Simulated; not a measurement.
**Molecular dynamics, with input and output: C$_{4}$H$_{8}$O$_{4}$Ti (part 4 of 4)**

Continued. System: C$_{4}$H$_{8}$O$_{4}$Ti. Method: RKS BLYP/def2-SVP. The geometry comes from this level: PBE0-D4/def2-TZVP.

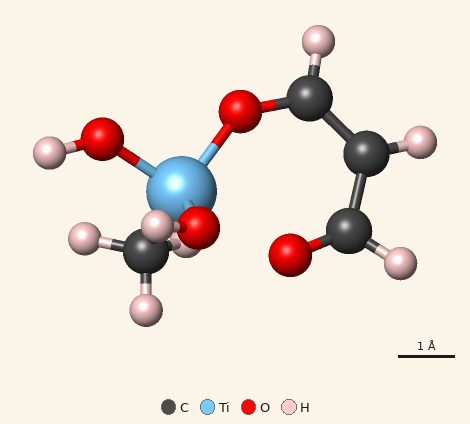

Figure 1. The geometry at step 45 of the log (ball-and-stick view, seen at a tilt).

**Trajectory as extended XYZ, continued**
```
17
Properties=species:S:1:pos:R:3:forces:R:3 step=39 time_fs=78.0 energy=-35570.58852 temperature=647.2
C     0.6525   -0.1151   -2.0828   -0.4666  -0.7229   0.3483
Ti    0.6968   -0.4792    0.0193   -0.5644   0.5356  -0.1835
O     1.9428    0.0831    1.1996   -0.6092   1.0246   0.3934
O     1.2293   -2.2111   -0.0365   -0.1466  -0.1165  -0.2458
O     0.0773    1.7299    0.2082   -1.7539   0.6446   1.1628
C    -1.0107    2.2001    0.7569    1.6641  -1.3344  -2.5770
C    -2.1149    1.3651    1.1212   -0.5540   1.7533   0.8748
C    -2.1016    0.0196    0.9277    0.1048  -1.8556   1.4346
O    -1.0950   -0.7086    0.5411   -0.4949  -0.1456  -0.1789
H     1.0538    0.8203   -2.4929    0.3011   0.0701  -0.2482
H     0.8140   -1.0523   -2.7030    0.0063   0.8808   0.2855
H    -0.4614    0.0424   -1.9540    0.3765  -0.1377  -0.3751
H     2.7263   -0.3069    0.8277    1.6823  -0.6552  -0.0720
H     1.8938   -2.4410   -0.7023    0.2975  -0.4024  -0.2573
H    -1.1622    3.2903    0.6384    0.0719   0.3362   0.6658
H    -2.9911    1.8057    1.6644    0.4305  -0.1517  -0.5936
H    -2.9118   -0.6147    1.3569   -0.3455   0.2768  -0.4338
17
Properties=species:S:1:pos:R:3:forces:R:3 step=40 time_fs=80.0 energy=-35570.33336 temperature=632.8
C     0.6358   -0.0888   -2.0742   -1.4676  -1.9277   1.0383
Ti    0.6918   -0.4748    0.0131   -1.0178   0.7466  -0.0162
O     1.9303    0.0933    1.1868    0.9455   0.4878  -0.0354
O     1.2324   -2.1881   -0.0187   -4.2535   0.9227   3.2106
O     0.0866    1.7276    0.2244   -2.1176   0.8773   0.9914
C    -1.0137    2.2017    0.7358    1.3086  -0.4434  -1.5980
C    -2.1301    1.3716    1.1286    1.1972   0.4313  -0.6328
C    -2.1322    0.0205    0.9281    0.7011  -2.2120   1.3108
O    -1.1051   -0.7088    0.5450   -0.9943   0.1670  -0.0013
H     1.0915    0.7839   -2.4501    0.7933   1.5408  -0.7961
H     0.8315   -1.0211   -2.6796   -0.1738   0.6668   0.2134
H    -0.5021    0.0790   -1.9347    1.1147  -0.1859  -0.5928
H     2.7586   -0.3235    0.8647    0.2325   0.0031   0.4856
H     1.8861   -2.3978   -0.5765    4.5619  -1.8897  -3.8062
H    -1.1584    3.3412    0.7126    0.2633  -0.8884   0.3676
H    -3.0011    1.7356    1.6053   -1.1862   1.0627   0.4894
H    -2.9537   -0.6338    1.3570    0.0924   0.6410  -0.6284
17
Properties=species:S:1:pos:R:3:forces:R:3 step=41 time_fs=82.0 energy=-35570.48676 temperature=693.0
C     0.6096   -0.0703   -2.0628    0.1625   0.3629   0.5222
Ti    0.6862   -0.4680    0.0084   -1.3488   0.8626  -0.0382
O     1.9179    0.1029    1.1706    2.5260   0.0496  -0.0906
O     1.2260   -2.1632    0.0087    2.6858  -1.9967  -2.3136
O     0.0909    1.7277    0.2414   -1.9486   0.7995   0.6134
C    -1.0124    2.1991    0.7142    0.6954  -0.0266  -0.3599
C    -2.1430    1.3821    1.1330    1.9310  -0.8841  -1.4139
C    -2.1588    0.0128    0.9353    1.5015  -1.4360   0.9056
O    -1.1164   -0.7104    0.5463   -1.3106   0.3181   0.1653
H     1.1614    0.8119   -2.4432   -0.2161   0.0367  -0.0209
H     0.8475   -0.9706   -2.6458   -0.2026  -0.1670  -0.2651
H    -0.4988    0.1283   -1.9550    0.5491  -0.1051  -0.5844
H     2.7926   -0.3491    0.9189   -1.1577   0.6452   0.7694
H     2.0526   -2.4378   -0.5972   -2.3379   0.5619   1.7624
H    -1.1421    3.3516    0.7951    0.2997  -1.1722  -0.0401
H    -3.0341    1.7011    1.5609   -1.8261   1.6115   0.8620
H    -2.9841   -0.6405    1.3346   -0.0027   0.5397  -0.4734
17
Properties=species:S:1:pos:R:3:forces:R:3 step=42 time_fs=84.0 energy=-35570.31717 temperature=687.5
C     0.5809   -0.0521   -2.0502    2.5126   1.9409   0.0367
Ti    0.6788   -0.4598    0.0037   -1.6529   0.8127   0.0559
O     1.9093    0.1134    1.1535    2.0798   0.5105   0.3179
O     1.2271   -2.1451    0.0302    3.8248  -2.6798  -2.8148
O     0.0894    1.7316    0.2583   -1.1878   0.3931   0.0520
C    -1.0078    2.1965    0.6964   -0.2040  -0.2515   0.8209
C    -2.1537    1.3930    1.1313   -0.2411  -1.0445  -0.6773
C    -2.1778    0.0014    0.9499    1.9706  -0.1945   0.3485
O    -1.1305   -0.7129    0.5468   -1.2939   0.3426   0.2961
H     1.2212    0.8426   -2.4478   -1.0852  -1.0726   0.5994
H     0.8595   -0.9239   -2.6176   -0.1617  -0.8799  -0.6679
H    -0.4719    0.1894   -2.0125   -0.9352   0.1397  -0.4777
H     2.7747   -0.3512    0.9960   -0.5731   0.3119   0.4881
H     2.1329   -2.4690   -0.5509   -3.4642   1.0934   2.2673
H    -1.1145    3.3143    0.8768    0.2087  -0.4526  -0.3255
H    -3.1234    1.7302    1.5467    0.5047   0.8048  -0.1682
H    -3.0136   -0.6390    1.2922   -0.3020   0.2259  -0.1514
17
Properties=species:S:1:pos:R:3:forces:R:3 step=43 time_fs=86.0 energy=-35570.63320 temperature=854.6
C     0.5569   -0.0310   -2.0362    2.6794   1.5423  -0.5463
Ti    0.6694   -0.4503   -0.0023   -1.8501   0.5240   0.2873
O     1.9056    0.1265    1.1353    0.0563   1.7128   0.5261
O     1.2376   -2.1340    0.0434    1.7007  -1.7018  -1.3727
O     0.0829    1.7407    0.2766   -0.0051  -0.2327  -0.5967
C    -1.0050    2.1942    0.6841   -1.2777  -0.7642   1.7199
C    -2.1665    1.4014    1.1224   -1.2896  -1.1026  -0.3573
C    -2.1898   -0.0091    0.9696    1.8703   0.7757  -0.1953
O    -1.1470   -0.7151    0.5461   -1.0788   0.3183   0.4319
H     1.2325    0.8354   -2.4369   -1.0151  -0.9291   0.6667
H     0.8677   -0.9049   -2.6174   -0.4321  -0.4763  -0.3372
H    -0.4830    0.2689   -2.0892   -0.8325  -0.0039  -0.4200
H     2.7240   -0.3446    1.0868    1.4537  -0.8576   0.2634
H     2.0835   -2.4680   -0.4063   -1.3656   0.3372   0.7982
H    -1.0883    3.2603    0.9497    0.0661   0.7164  -0.3655
H    -3.1808    1.7998    1.5172    1.7250   0.0887  -0.6019
H    -3.0477   -0.6371    1.2472   -0.4047   0.0527   0.0995
17
Properties=species:S:1:pos:R:3:forces:R:3 step=45 time_fs=90.0 energy=-35570.39008 temperature=768.6
C     0.5261    0.0101   -2.0141   -1.0426  -0.8026  -1.5174
Ti    0.6490   -0.4304   -0.0166   -1.6010  -0.2916   0.6871
O     1.8992    0.1658    1.0956    2.8199   0.0491   0.8592
O     1.2454   -2.1171    0.0669    3.2440  -2.4097  -1.3745
O     0.0738    1.7577    0.3042    1.2150  -0.9709  -1.2039
C    -1.0159    2.1824    0.6765   -2.1171  -0.0655   2.7138
C    -2.2040    1.4065    1.0983    1.5603  -1.7862  -1.2189
C    -2.1930   -0.0212    1.0105   -0.1118   1.2880  -0.9758
O    -1.1821   -0.7156    0.5439   -0.3147   0.1297   0.6500
H     1.1760    0.7793   -2.3643    1.0912   1.3327  -0.2899
H     0.8306   -0.8929   -2.6575   -0.7689   0.6536   0.5663
H    -0.5402    0.4257   -2.2582    1.2343  -0.9508   0.3288
H     2.7271   -0.3975    1.2707   -1.4911   0.8952  -0.1724
H     2.1852   -2.6095   -0.1628   -3.2445   1.6551   0.8399
H    -1.0574    3.2300    1.0554   -0.1424   0.5819  -0.6411
H    -3.0997    1.9398    1.3573   -0.6757   0.3503   0.4170
H    -3.1233   -0.6324    1.1722    0.3450   0.3417   0.3318
17
Properties=species:S:1:pos:R:3:forces:R:3 step=46 time_fs=92.0 energy=-35570.05555 temperature=652.2
C     0.5061    0.0280   -2.0134   -0.1440  -0.1022  -1.9342
Ti    0.6401   -0.4206   -0.0235   -1.3727  -0.5490   0.8687
O     1.9007    0.1859    1.0746    1.8897   0.5741   0.7488
O     1.2480   -2.1110    0.0778    4.1640  -2.9933  -1.2452
O     0.0761    1.7636    0.3131    0.5465  -0.8244  -0.9379
C    -1.0297    2.1729    0.6888   -1.1187   0.3817   2.3917
C    -2.2199    1.3972    1.0825    2.1721  -1.2340  -1.1288
C    -2.1914   -0.0218    1.0250   -0.9360   1.2096  -1.2454
O    -1.1964   -0.7126    0.5481    0.2437  -0.0819   0.6200
H     1.1922    0.8144   -2.3413    0.6182   0.5060   0.0307
H     0.7884   -0.8684   -2.6629   -0.5055   0.5390   0.4976
H    -0.5020    0.4625   -2.3389    0.5698  -0.7195   0.4728
H     2.6709   -0.3709    1.3532   -0.6594   0.3168  -0.1560
H     2.2539   -2.6949   -0.0772   -4.3422   2.5590   0.7066
H    -1.0568    3.2461    1.0716   -0.2558  -0.1234  -0.7965
H    -3.0696    2.0086    1.2717   -1.2455   0.2440   0.6425
H    -3.1362   -0.6224    1.1494    0.3757   0.2975   0.4645
17
Properties=species:S:1:pos:R:3:forces:R:3 step=47 time_fs=94.0 energy=-35570.53112 temperature=877.0
C     0.4874    0.0472   -2.0252    1.6870   1.0549  -1.0371
Ti    0.6294   -0.4107   -0.0301   -0.9297  -0.8092   1.0338
O     1.9072    0.2074    1.0568   -0.0487   1.7237  -0.2275
O     1.2605   -2.1134    0.0879    2.1868  -1.5906  -0.7900
O     0.0818    1.7694    0.3197   -0.6186  -0.5041  -0.4461
C    -1.0467    2.1670    0.7099    0.3772   0.2203   1.4880
C    -2.2303    1.3804    1.0643    0.7307   1.1348  -0.5394
C    -2.1919   -0.0190    1.0330   -1.2048   0.8750  -1.4368
O    -1.2069   -0.7081    0.5519    0.7405  -0.3030   0.5411
H     1.2355    0.8630   -2.3070   -0.2295  -0.6282   0.3080
H     0.7334   -0.8312   -2.6405    0.0758  -0.3540  -0.1658
H    -0.4382    0.4752   -2.4035   -0.9707   0.0798   0.1333
H     2.5853   -0.3249    1.4446    1.0307  -1.0022   0.5956
H     2.1506   -2.6772    0.0300   -2.5722   1.6811   0.2193
H    -1.0681    3.2556    1.0628   -0.3391  -0.4033  -0.7082
H    -3.0871    2.0922    1.2094    0.0772  -1.2305   0.4497
H    -3.1286   -0.6094    1.1393    0.0074   0.0555   0.5821
17
Properties=species:S:1:pos:R:3:forces:R:3 step=48 time_fs=96.0 energy=-35569.74498 temperature=736.8
C     0.4731    0.0704   -2.0418    2.4770   1.4892   0.3955
Ti    0.6173   -0.4013   -0.0351   -0.4016  -1.0184   1.1260
O     1.9160    0.2352    1.0397    1.3874   0.1265   0.8025
O     1.2760   -2.1185    0.0964  -10.4291   7.5721  -1.4192
O     0.0888    1.7739    0.3252   -1.6809  -0.2603   0.0834
C    -1.0621    2.1622    0.7362    1.6480  -0.5175   0.2203
C    -2.2382    1.3670    1.0451   -0.0873   2.8943  -0.1342
C    -2.1943   -0.0110    1.0352   -1.0108   0.2643  -1.5390
O    -1.2148   -0.7043    0.5545    1.0267  -0.3995   0.5008
H     1.2653    0.8814   -2.2500   -0.4721  -0.9163   0.1403
H     0.6792   -0.8060   -2.6149    0.6246  -1.3007  -0.7789
H    -0.4035    0.4794   -2.4612   -2.0251   0.8091  -0.2635
H     2.5398   -0.3298    1.5762   -0.7118   0.4187  -0.6901
H     1.9481   -2.5993    0.1473    9.8295  -6.9837   0.8194
H    -1.0911    3.2418    1.0243   -0.3592   0.1019  -0.3345
H    -3.1075    2.1359    1.1619    0.7211  -2.0487   0.4228
H    -3.1088   -0.5997    1.1486   -0.5365  -0.2311   0.6484
17
Properties=species:S:1:pos:R:3:forces:R:3 step=49 time_fs=98.0 energy=-35570.07249 temperature=943.5
C     0.4650    0.0982   -2.0580    0.4453   0.7638  -0.1108
Ti    0.6042   -0.3932   -0.0381    0.0984  -0.8036   1.1615
O     1.9269    0.2641    1.0269    1.8304  -0.8964   1.7672
O     1.2632   -2.1052    0.0994    2.7654  -2.3686   0.1398
O     0.0932    1.7770    0.3289   -2.3965  -0.0793   0.5860
C    -1.0736    2.1545    0.7643    2.4236  -1.2520  -1.0774
C    -2.2465    1.3623    1.0260    0.0911   2.9936   0.0847
C    -2.2013    0.0000    1.0330   -0.7293  -0.7232  -1.5257
O    -1.2175   -0.7018    0.5588    0.6966  -0.2881   0.6480
H     1.2749    0.8636   -2.1820   -0.0523  -0.3507  -0.2539
H     0.6464   -0.8155   -2.6170    0.6149  -0.6669  -0.4242
H    -0.4468    0.5109   -2.5248   -0.3590   0.2716   0.4440
H     2.4750   -0.3307    1.6866   -1.4019   1.2880  -1.8314
H     2.1273   -2.8023    0.2976   -3.4783   2.9753  -0.7635
H    -1.1338    3.2203    0.9682   -0.2793   0.9482   0.0767
H    -3.1089    2.1016    1.1250    0.2856  -1.5992   0.5354
H    -3.1034   -0.5969    1.1890   -0.5548  -0.2124   0.5436
17
Properties=species:S:1:pos:R:3:forces:R:3 step=50 time_fs=100.0 energy=-35569.47408 temperature=699.8
C     0.4584    0.1264   -2.0738   -1.4712  -0.6125  -0.8925
Ti    0.5895   -0.3851   -0.0405    0.7137  -0.6286   1.2154
O     1.9418    0.2909    1.0193    0.5666  -0.3779   0.7465
O     1.2555   -2.1015    0.0997    3.2682  -2.9632   0.7497
O     0.0935    1.7786    0.3313   -2.7038  -0.0167   0.9403
C    -1.0759    2.1431    0.7877    2.3127  -0.3619  -1.8381
C    -2.2573    1.3670    1.0092    1.7269   1.1362   0.0407
C    -2.2119    0.0101    1.0275   -0.7748  -1.7098  -1.2036
O    -1.2153   -0.6993    0.5656    0.0293  -0.0710   0.8377
H     1.2844    0.8373   -2.1326    0.5024   0.3645  -0.5211
H     0.6378   -0.8418   -2.6277    0.3213   0.5584   0.1908
H    -0.5144    0.5607   -2.5619    1.3117  -0.3546   1.0661
H     2.3620   -0.2768    1.7315   -0.4595   0.4690  -1.0461
H     2.1729   -2.8944    0.4182   -4.0808   3.7465  -1.3847
H    -1.1948    3.2294    0.9226    0.0229   0.4747   0.1771
H    -3.1010    2.0062    1.1030   -1.4548   0.1694   0.7657
H    -3.1222   -0.5958    1.2643    0.1692   0.1774   0.1560
```

The run was set up as follows.

**The input**
```yaml
crystal:
  periodic: [false, false, false]
  atoms:
    - {symbol: C, position_ang: [1.062262, -0.327264, -2.036059]}
    - {symbol: Ti, position_ang: [0.870476, -0.556301, 0.016265]}
    - {symbol: O, position_ang: [2.417608, -0.081593, 0.806878]}
    - {symbol: O, position_ang: [0.972929, -2.356799, 0.044103]}
    - {symbol: O, position_ang: [0.183283, 1.361631, 0.029028]}
    - {symbol: C, position_ang: [-0.861726, 1.931430, 0.429191]}
    - {symbol: C, position_ang: [-1.939582, 1.286207, 1.027018]}
    - {symbol: C, position_ang: [-1.897020, -0.082718, 1.234483]}
    - {symbol: O, position_ang: [-0.949580, -0.854749, 0.910529]}
    - {symbol: H, position_ang: [1.400678, 0.679197, -2.285741]}
    - {symbol: H, position_ang: [1.758832, -1.074690, -2.421197]}
    - {symbol: H, position_ang: [0.073255, -0.500779, -2.476515]}
    - {symbol: H, position_ang: [3.047332, -0.730551, 1.129475]}
    - {symbol: H, position_ang: [0.304260, -3.004513, 0.268690]}
    - {symbol: H, position_ang: [-0.906786, 3.018990, 0.292765]}
    - {symbol: H, position_ang: [-2.802323, 1.853307, 1.345522]}
    - {symbol: H, position_ang: [-2.753199, -0.561106, 1.725464]}
basis:
  gaussian: {orbitals: def2-SVP}
hamiltonian: {xc: {name: BLYP}}
md: {timestep: 2 fs, n_steps: 50, ensemble: nvt_langevin, temperature: 700, initial_velocities: maxwell_boltzmann, friction: 0.01, seed: 256}
```

Run as:
```bash
dft run in.yaml --threads 4 --pin off --events-out ev --progress --plain --max-ram 66560MiB --backend cuda --devices 0, --max-vram 37GiB
```

**Summary**

```csv
quantity,value
outcome,finished
mean temperature over the second half,636 K
trajectory,"50 steps, 100 fs"
ensemble,nvt_langevin
temperature in the input,700 K
time step,2 fs
potential energy (last step),−35569.4746 eV
SCF solution under orbital rotations (last step),stable
largest force (length of the vector) (last step),5.710 eV/Å
dipole moment (last step),2.54 D
hardware,"4 CPU threads and a GPU, shared host"
wall time,2.4 min (CPU time 3 min)
peak memory,0.83 GiB
```

**Remarks**

So short a trajectory is not equilibrated. The logged temperature at the start can lie below the typed one, since it is counted over all degrees of freedom.

Hardware: one NVIDIA H100 GPU, with 4 threads of AMD EPYC 7R13. The machine and GPU were shared, and the program was a development build.
